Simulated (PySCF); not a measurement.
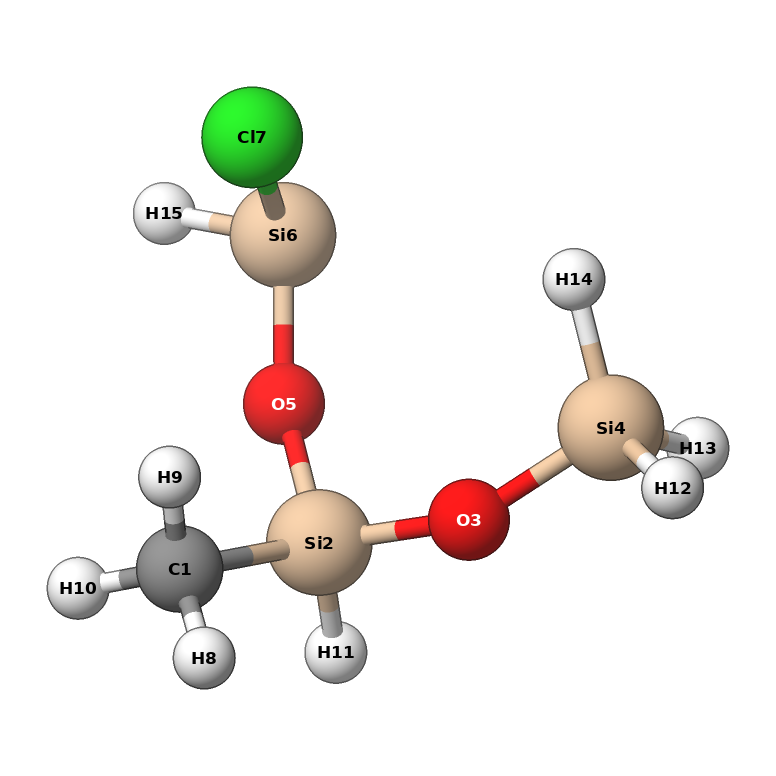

State: neutral, doublet. The computed structure is the end point of a GFN2-xTB optimisation. No frequency run is at hand to confirm it as a minimum. Method: UKS B3LYP, pcH-1 on C Cl H O Si, non-relativistic (PySCF 2.14.0). Fermi-contact and spin-dipolar terms alone, no spin-orbit part.

### Which nucleus has the largest dipolar (anisotropic) hyperfine coupling?

29Si at Si6: principal values −140.3, 68.9, 71.4 MHz.

List the isotropic and dipolar parts for the nuclei with the largest dipolar parts, one of each equivalent set.

```json
{"atom": "Si6", "isotope": "29Si", "a_iso (MHz)": "−800.2", "dipolar part (MHz)": "−140.3, 68.9, 71.4"}
{"atom": "Cl7", "isotope": "35Cl", "a_iso (MHz)": "28.3", "dipolar part (MHz)": "−20.5, −19.6, 40.1"}
{"atom": "O5", "isotope": "17O", "a_iso (MHz)": "−30.6", "dipolar part (MHz)": "−28.1, 13.5, 14.6"}
{"atom": "H15", "isotope": "1H", "a_iso (MHz)": "198.0", "dipolar part (MHz)": "−6.3, −0.8, 7.1"}
{"atom": "H14", "isotope": "1H", "a_iso (MHz)": "1.5", "dipolar part (MHz)": "−1.9, −1.8, 3.7"}
{"atom": "H11", "isotope": "1H", "a_iso (MHz)": "−0.7", "dipolar part (MHz)": "−1.3, −1.1, 2.4"}
{"atom": "H13", "isotope": "1H", "a_iso (MHz)": "0.3", "dipolar part (MHz)": "−1.0, −0.9, 1.9"}
{"atom": "H9", "isotope": "1H", "a_iso (MHz)": "−0.2", "dipolar part (MHz)": "−1.1, −0.5, 1.6"}
```

The geometry is semi-empirical. Around Si such bond lengths and angles can be off by a tenth of an ångström or more and by several degrees, and values that hang on the shape move with them.

The PySCF run behind this (15 atoms in its input) took 2.2 min of wall time on one thread of Arm Neoverse V2, with a peak memory of 1.1 GiB. The host was shared with other jobs, which can slow a run.
